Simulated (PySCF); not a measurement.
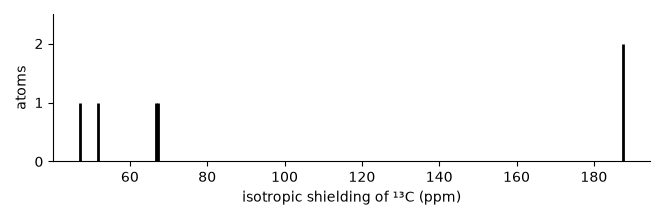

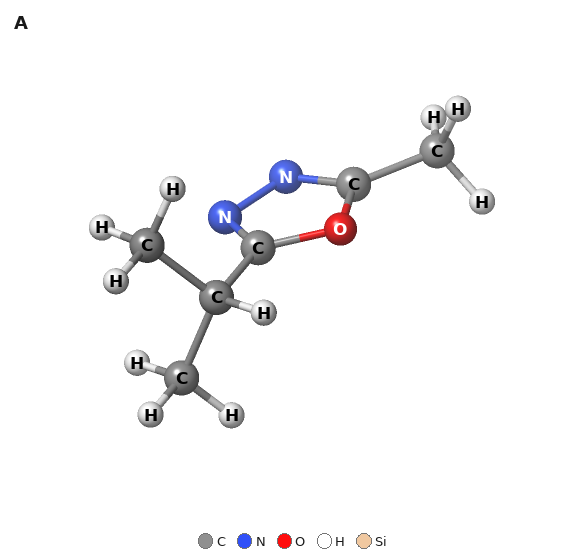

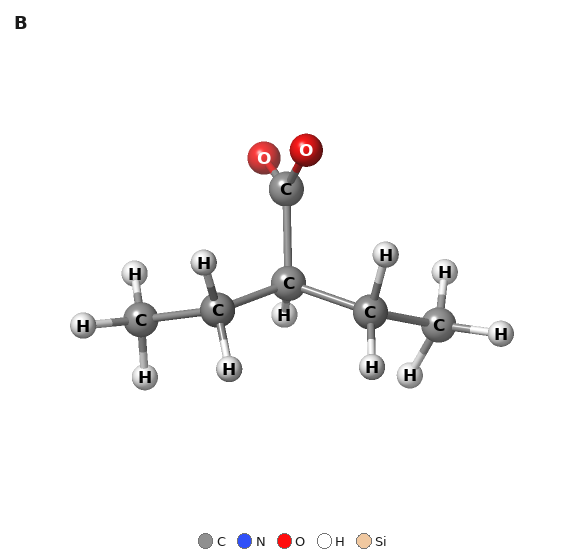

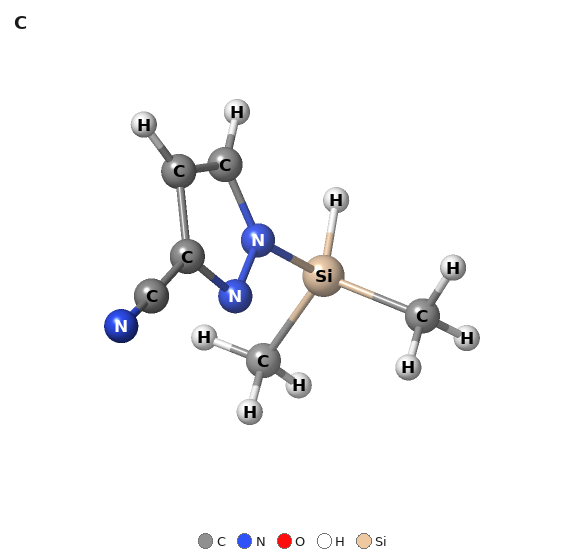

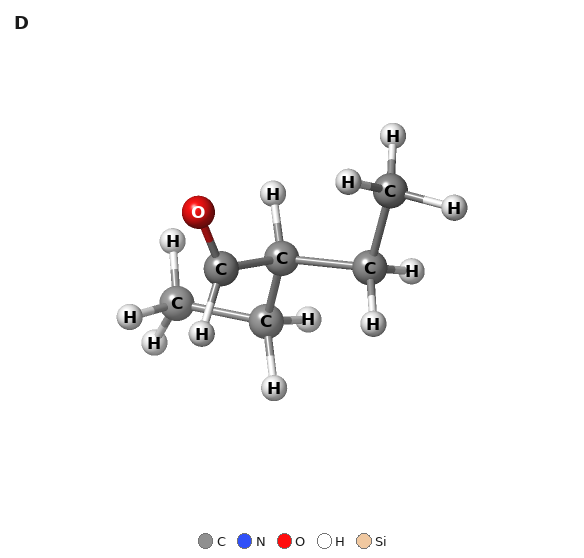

The sticks are computed shieldings of one of the molecules, for one fixed geometry (GFN2-xTB) with near-equal lines merged to their mean. Low shielding means a high chemical shift. Method: GIAO PBE0/pcSseg-1 NMR shielding, non-relativistic, gas phase (PySCF 2.14.0).

Question: Which molecule gives this pattern?

Answer: C, `C[SiH](C)n1ccc(C#N)n1`. Its 6 C atoms give lines at 47.2, 51.6, 66.8, 67.3, 187.4 (2 atoms) ppm.

The geometry is semi-empirical. Around Si such bond lengths and angles can be off by a tenth of an ångström or more and by several degrees, and values that hang on the shape move with them.

Time and hardware: 4 timed runs behind this (PBE0/pcSseg-1 NMR shielding; inputs of 19 atoms) took 69 s to 2.2 min of wall time each, on one thread (processor not recorded).
